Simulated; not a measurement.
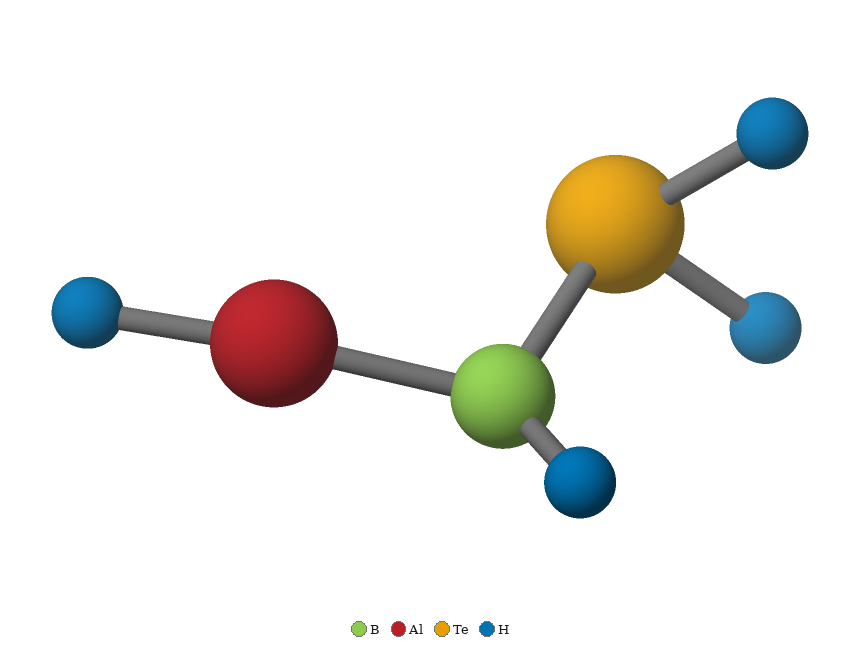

Computed geometry: PBE-D4/def2-SVP optimisation. No frequency run is at hand to confirm it as a minimum. Method: RKS PBE-D4/def2-SVP, core potentials on Te.

Computed properties:

The species is AlBH₄Te.
- dipole moment: 1.44 D
- dispersion correction: −16.1 kJ/mol

Time and hardware: the run behind this (7 atoms in its input) took 43 s of wall time on 2 threads of Intel Xeon Platinum 8259CL. The host was shared, so the time is rough. The program was a development build.
